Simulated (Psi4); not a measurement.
# CH₅NSi: single-point calculation

The run: single-point calculation of CH₅NSi. Method and program: r2SCAN/def2-SVP, RKS, dispersion D4 (Psi4 1.11).

The geometry comes from this level: PBE0-D4/def2-TZVP.

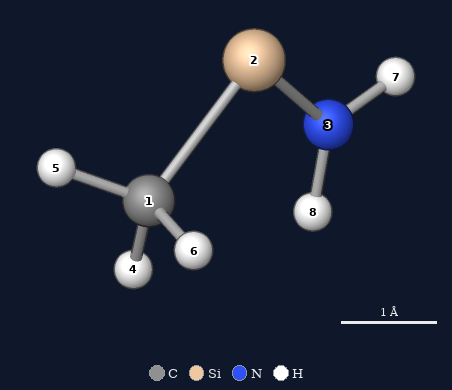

**Figure 1.** The structure (ball-and-stick view, seen at a tilt; atoms are numbered from 1 in the order of the input). Bond lengths as drawn: C–H 1.09 to 1.10 Å, C–Si 1.90 Å, H–N 1.01 Å and N–Si 1.71 Å.

Key numbers

```csv
quantity,value
outcome,converged
total energy,−385.103234 hartree
dispersion energy,−0.001118 hartree
basis functions,71
HOMO,−5.05 eV
LUMO,−1.61 eV
dipole moment,2.35 D
hardware,"1 thread of Intel Xeon @ 2.50GHz (Skylake/Cascade Lake), 189 GiB of memory available, shared host"
wall time,24 s
peak memory,0.98 GiB
```

Input file (calc.py)
```python
import psi4

psi4.set_memory('1600 MB')
psi4.set_num_threads(1)
psi4.core.set_output_file('ch5nsi.out', False)

molecule = psi4.geometry("""
0 1
C     -0.660000     0.824700    -0.552100
Si     0.963800     0.653800     0.427700
N      0.932200    -1.034400     0.690700
H     -1.026400    -0.101800    -1.004300
H     -0.562500     1.583400    -1.334100
H     -1.431400     1.195000     0.135900
H      1.651200    -1.501900     1.220100
H      0.225200    -1.675700     0.360300
units angstrom
symmetry c1
""")

psi4.set_options({
    'basis': 'def2-SVP',
})

e_tot = psi4.energy("r2scan-d4", molecule=molecule)
print(f'r2scan-d4 energy: {e_tot:.10f} Eh')
for k, v in sorted(psi4.core.scalar_variables().items()):
    print(f'{k:45s} {v:18.10f}')
```

Launched with:
```bash
python calc.py
```

What the program printed
```
=> Loading Basis Set <=

    Name: DEF2-SVP
    Role: ORBITAL
    Keyword: BASIS

   => R2SCAN-D4(BJ,EEQ)ATM: Empirical Dispersion <=

        a1 =       0.515592
        a2 =       5.773429
       alp =      16.000000
        s6 =       1.000000
        s8 =       0.601875
        s9 =       1.000000
        ga =       3.000000
        gc =       2.000000
        wf =       6.000000

         ---------------------------------------------------------
                                   SCF
                              RKS Reference
                        1 Threads,   1525 MiB Core
         ---------------------------------------------------------

  ==> Geometry <==

    Molecular point group: c1
    Full point group: C1

    Geometry (in Angstrom), charge = 0, multiplicity = 1:

       Center              X                  Y                   Z               Mass
    ------------   -----------------  -----------------  -----------------  -----------------
         C           -1.184321157921     0.601077329884    -0.795842796433    12.000000000000
         SI           0.439478842079     0.430177329884     0.183957203567    27.976926534650
         N            0.407878842079    -1.258022670116     0.446957203567    14.003074004430
         H           -1.550721157921    -0.325422670116    -1.248042796433     1.007825032230
         H           -1.086821157921     1.359777329884    -1.577842796433     1.007825032230
         H           -1.955721157921     0.971377329884    -0.107842796433     1.007825032230
         H            1.126878842079    -1.725522670116     0.976357203567     1.007825032230
         H           -0.299121157921    -1.899322670116     0.116557203567     1.007825032230

  Running in c1 symmetry.

  Rotational constants: A =      0.66009  B =      0.25140  C =      0.18836 [cm^-1]
  Rotational constants: A =  19788.85269  B =   7536.82242  C =   5646.94384 [MHz]
  Nuclear repulsion =  100.369090567137675

  Charge       = 0
  Multiplicity = 1
  Electrons    = 32
  Nalpha       = 16
  Nbeta        = 16

  ==> Algorithm <==

  SCF Algorithm Type is DF.
  DIIS enabled.
  MOM disabled.
  Fractional occupation disabled.
  Guess Type is SAD.
  Energy threshold   = 1.00e-06
  Density threshold  = 1.00e-06
  Integral threshold = 1.00e-12

  ==> Primary Basis <==

  Basis Set: DEF2-SVP
    Blend: DEF2-SVP
    Number of shells: 35
    Number of basis functions: 71
    Number of Cartesian functions: 74
    Spherical Harmonics?: true
    Max angular momentum: 2

  ==> DFT Potential <==

   => LibXC <=

    Version 7.1.2

   => Composite Functional: R2SCAN-D4BJEEQATM <=

    r2SCAN Meta-GGA XC Functional  (0.1021/acs.jpclett.0c02405)

    Deriv               =              1
    GGA                 =           TRUE
    Meta                =           TRUE

    Exchange Hybrid     =          FALSE
    MP2 Hybrid          =          FALSE

   => Exchange Functionals <=

    1.0000   XC_MGGA_X_R2SCAN

   => Correlation Functionals <=

    1.0000   XC_MGGA_C_R2SCAN

   => LibXC Density Thresholds  <==

    XC_MGGA_C_R2SCAN:  1.00E-15
    XC_MGGA_X_R2SCAN:  1.00E-11

   => Molecular Quadrature <=

    Radial Scheme          =       TREUTLER
    Pruning Scheme         =           NONE
    Nuclear Scheme         =       TREUTLER

    Blocking Scheme        =         OCTREE
    BS radius alpha        =              1
    Pruning alpha          =              1
    Radial Points          =             75
    Spherical Points       =            302
    Total Points           =         172920
    Total Blocks           =           1327
    Max Points             =            256
    Max Functions          =             71
    Weights Tolerance      =       1.00E-15

   => Loading Basis Set <=

    Name: (DEF2-SVP AUX)
    Role: JKFIT
    Keyword: DF_BASIS_SCF

  ==> Integral Setup <==

  DFHelper Memory: AOs need 0.016 GiB; user supplied 0.389 GiB.
  SCF_SUBTYPE=INCORE selected. In-core MEM_DF algorithm will be used.
  Using in-core AOs.

  ==> MemDFJK: Density-Fitted J/K Matrices <==

    J tasked:                   Yes
    K tasked:                    No
    wK tasked:                   No
    Memory [MiB]:               397
    Algorithm:                 Core
    Schwarz Cutoff:           1E-12
    Mask sparsity (%):       0.3571
    Fitting Condition:        1E-10

   => Auxiliary Basis Set <=

  Basis Set: (DEF2-SVP AUX)
    Blend: DEF2-UNIVERSAL-JKFIT
    Number of shells: 118
    Number of basis functions: 370
    Number of Cartesian functions: 437
    Spherical Harmonics?: true
    Max angular momentum: 4

  Cached 100.0% of DFT collocation blocks in 0.729 [GiB].

  Minimum eigenvalue in the overlap matrix is 1.2193904778E-02.
  Reciprocal condition number of the overlap matrix is 2.2932479205E-03.
    Using symmetric orthogonalization.

  ==> Pre-Iterations <==

  SCF Guess: Superposition of Atomic Densities via on-the-fly atomic UHF (no occupation information).

   -------------------------
    Irrep   Nso     Nmo
   -------------------------
     A         71      71
   -------------------------
    Total      71      71
   -------------------------

  ==> Iterations <==

                           Total Energy        Delta E     RMS |[F,P]|

   @DF-RKS iter SAD:  -384.54832704627466   -3.84548e+02   0.00000e+00
   @DF-RKS iter   1:  -384.62501844413748   -7.66914e-02   1.39235e-02 DIIS/ADIIS
   @DF-RKS iter   2:  -383.40747295506753    1.21755e+00   2.28464e-02 DIIS/ADIIS
   @DF-RKS iter   3:  -385.03422663174831   -1.62675e+00   4.53927e-03 DIIS/ADIIS
   @DF-RKS iter   4:  -385.08930020566982   -5.50736e-02   2.23534e-03 DIIS/ADIIS
   @DF-RKS iter   5:  -385.10251496595072   -1.32148e-02   4.60477e-04 DIIS/ADIIS
   @DF-RKS iter   6:  -385.10321738417025   -7.02418e-04   7.31477e-05 DIIS
   @DF-RKS iter   7:  -385.10323339717945   -1.60130e-05   1.43131e-05 DIIS
   @DF-RKS iter   8:  -385.10323401441161   -6.17232e-07   2.87165e-06 DIIS
   @DF-RKS iter   9:  -385.10323404067532   -2.62637e-08   5.80824e-07 DIIS
  Energy and wave function converged.

  ==> Post-Iterations <==

   Electrons on quadrature grid:
      Ntotal   =   31.9999879645 ; deviation = -1.204e-05

    Orbital Energies [Eh]
    ---------------------

    Doubly Occupied:

       1A    -65.800432     2A    -14.170625     3A    -10.021541
       4A     -5.189051     5A     -3.538170     6A     -3.533233
       7A     -3.528900     8A     -0.812296     9A     -0.647477
      10A     -0.469303    11A     -0.462974    12A     -0.368952
      13A     -0.364303    14A     -0.308716    15A     -0.262303
      16A     -0.185401

    Virtual:

      17A     -0.059291    18A      0.037718    19A      0.066665
      20A      0.099847    21A      0.122544    22A      0.141279
      23A      0.164032    24A      0.179382    25A      0.226500
      26A      0.358380    27A      0.387431    28A      0.425696
      29A      0.444774    30A      0.481698    31A      0.512275
      32A      0.547830    33A      0.562354    34A      0.606758
      35A      0.616586    36A      0.691166    37A      0.702931
      38A      0.707303    39A      0.716300    40A      0.755255
      41A      0.777883    42A      0.786869    43A      0.879516
      44A      0.926849    45A      0.975515    46A      1.059659
      47A      1.237089    48A      1.249862    49A      1.267325
      50A      1.545884    51A      1.648526    52A      1.757524
      53A      1.782626    54A      1.789720    55A      1.868330
      56A      1.920406    57A      1.963258    58A      2.004002
      59A      2.170894    60A      2.227495    61A      2.294173
      62A      2.460880    63A      2.470884    64A      2.484410
      65A      2.597976    66A      2.728663    67A      2.819300
      68A      2.978518    69A      2.994312    70A      3.169161
      71A      3.350769

    Final Occupation by Irrep:
              A
    DOCC [    16 ]
    NA   [    16 ]
    NB   [    16 ]

  @DF-RKS Final Energy:  -385.10323404067532

   => Energetics <=

    Nuclear Repulsion Energy =            100.3690905671376754
    One-Electron Energy =                -729.1095259497866437
    Two-Electron Energy =                 278.6444732612633288
    DFT Exchange-Correlation Energy =     -35.0061542513647410
    Empirical Dispersion Energy =          -0.0011176679249500
    VV10 Nonlocal Energy =                  0.0000000000000000
    Total Energy =                       -385.1032340406753178

Computation Completed

Properties will be evaluated at   0.000000,   0.000000,   0.000000 [a0]

Properties computed using the SCF density matrix

 Multipole Moments:

 ------------------------------------------------------------------------------------
     Multipole            Electronic (a.u.)      Nuclear  (a.u.)        Total (a.u.)
 ------------------------------------------------------------------------------------

 L = 1.  Multiply by 2.5417464519 to convert [e a0] to [Debye]
 Dipole X            :          3.1682036           -3.5216502           -0.3534467
 Dipole Y            :          0.6513405           -1.5048370           -0.8534965
 Dipole Z            :          1.6717926           -1.7229946           -0.0512020
 Magnitude           :                                                    0.9252040

 ------------------------------------------------------------------------------------

	total time  =         20 seconds =       0.33 minutes
```

Standard output
```
r2scan-d4 energy: -385.1032340407 Eh
CURRENT ENERGY                                   -385.1032340407
CURRENT REFERENCE ENERGY                         -385.1032340407
DD SOLVATION ENERGY                                 0.0000000000
DFT FUNCTIONAL TOTAL ENERGY                      -385.1021163728
DFT TOTAL ENERGY                                 -385.1032340407
DFT VV10 ENERGY                                     0.0000000000
DFT XC ENERGY                                     -35.0061542514
DISPERSION CORRECTION ENERGY                       -0.0011176679
GRID ELECTRONS ALPHA                               15.9999939823
GRID ELECTRONS BETA                                15.9999939823
GRID ELECTRONS TOTAL                               31.9999879645
NUCLEAR REPULSION ENERGY                          100.3690905671
ONE-ELECTRON ENERGY                              -729.1095259498
PCM POLARIZATION ENERGY                             0.0000000000
PE ENERGY                                           0.0000000000
R2SCAN-D4(BJ,EEQ)ATM DISPERSION CORRECTION ENERGY      -0.0011176679
SCF ITERATION ENERGY                             -385.1032340407
SCF ITERATIONS                                      9.0000000000
SCF TOTAL ENERGY                                 -385.1032340407
TWO-ELECTRON ENERGY                               278.6444732613
XC GRID RADIAL POINTS                              75.0000000000
XC GRID SPHERICAL POINTS                          302.0000000000
XC GRID TOTAL POINTS                           172920.0000000000
```

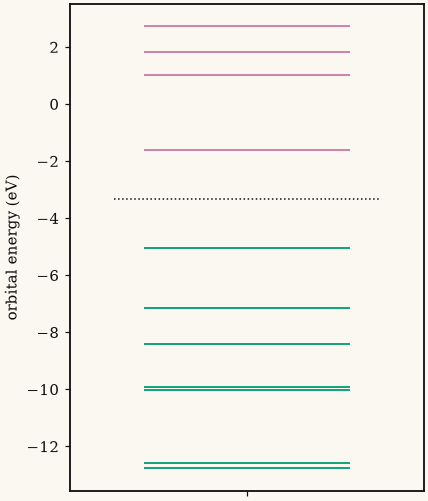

**Figure 2.** Orbital energies near the frontier; the dotted line parts filled from empty levels, and levels within 0.02 eV of each other stand side by side. Highest filled −5.04 eV, lowest empty −1.61 eV, 3.43 eV apart.
